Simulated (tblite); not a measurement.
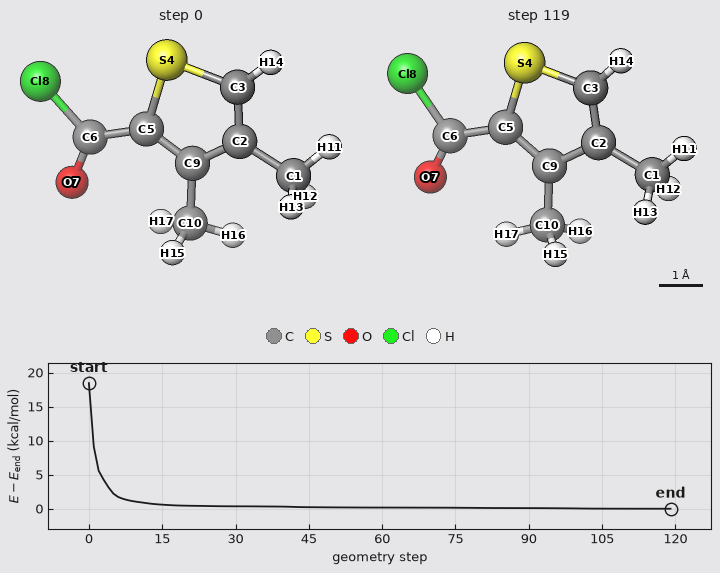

First and last geometry of a relaxation of C7H7ClOS, with the history of the run. The picture is a ball-and-stick view, seen from a free direction.

Method: GFN2-xTB geometry optimisation, gas phase (tblite 0.8.0). 

Question: What do the curves and the structures tell?

Answer: It converged. The largest moves after the best rigid fit, 0.60 Å, are those of H15 and H17. By element the largest moves are H 0.60 Å, Cl 0.29 Å, O 0.13 Å, C 0.13 Å, S 0.10 Å. Among the contacts that change: S4–Cl8 3.259 → 2.991 Å, S4–C5 1.864 → 1.738 Å, C3–S4 1.819 → 1.707 Å, C6–O7 1.266 → 1.193 Å. Among the angles between lasting bonds that change: C5–C6–Cl8 120.2° → 111.9°, C9–C10–H17 105.6° → 111.1°, C3–C2–C9 117.7° → 112.1°. Among other motions, torsion angles change about C9–C10 by about 30°. After 119 geometry steps the energy has fallen by 18.5 kcal/mol.

Run time: the GFN2-xTB geometry optimisation behind this (17 atoms in its input) took 0.93 s of wall time on one thread of Arm Neoverse V2, with a peak memory of 0.18 GiB. The host was shared with other jobs, which can slow a run.
